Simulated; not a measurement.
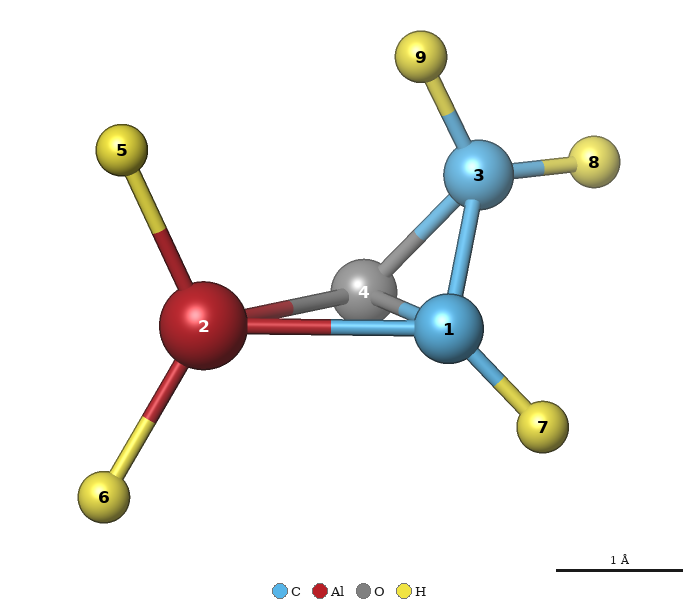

Orthographic view. Atoms fade into the background with distance from the viewer. The geometry was computed by an optimisation with PBE0-D4/def2-TZVP. No frequency run is at hand to confirm it as a minimum.

Write a Z-matrix (Å, degrees) in the order of the atom numbers, with these reference atoms: 2 to 1; 3 to 1, 2; 4 to 3, 1, 2; 5 to 2, 1, 3; 6 to 2, 5, 4; 7 to 1, 3, 4; 8 to 3, 4, 1; 9 to 3, 8, 4.

```
C  
Al   1   1.947
C    1   1.463   2   100.3
O    3   1.438   1    65.2   2   -53.6
H    2   1.585   1   115.5   3   -46.3
H    2   1.581   5   125.2   4  -136.1
H    1   1.086   3   115.6   4    97.6
H    3   1.087   4   111.8   1   113.8
H    3   1.088   8   115.0   4  -132.5
```

The PBE0-D4/def2-TZVP run behind this (9 atoms in its input) took 23 s of wall time on 2 threads of Intel Xeon Platinum 8488C. The host was shared, so the time is rough. The program was a development build.
